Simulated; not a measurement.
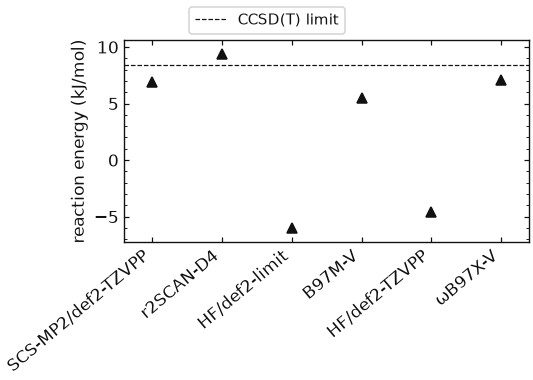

Electronic reaction energy of BSiNH₆ (BN[SiH3]) + SiH₃OF (O[SiH2]F) → BSiH₄OF (BO[SiH2]F) + SiNH₅ (N[SiH3]) (SMILES in brackets) at several levels (functionals in def2-TZVPP unless a basis is named), isolated molecules at PBE0-D4 triple-zeta geometries, minima by their frequencies, no zero-point or thermal terms. The line is frozen-core CCSD(T) at the basis limit (MP2 extrapolated from triple and quadruple zeta, plus CCSD(T) less MP2 in a smaller set). The distance of SCS-MP2/def2-TZVPP to the limit includes basis error.

**What do zero-point energy and temperature add?**

Zero-point change −3.0 kJ/mol; at 298.15 K and 1 bar the CCSD(T) limit plus thermal terms gives an enthalpy of reaction of 7.0 and a free energy of 4.1 kJ/mol (harmonic PBE0-D4 modes, ideal gas).

**Give the values.**

| level | kJ/mol | less CCSD(T) limit |
| --- | --- | --- |
| SCS-MP2/def2-TZVPP | 6.9 | −1.5 |
| r2SCAN-D4 | 9.4 | 0.9 |
| HF/def2-limit | −6.0 | −14.5 |
| B97M-V | 5.5 | −2.9 |
| HF/def2-TZVPP | −4.6 | −13.0 |
| ωB97X-V | 7.1 | −1.4 |
| CCSD(T) limit | 8.4 | 0.0 |

Known limits of this run: one conformer of each flexible molecule.
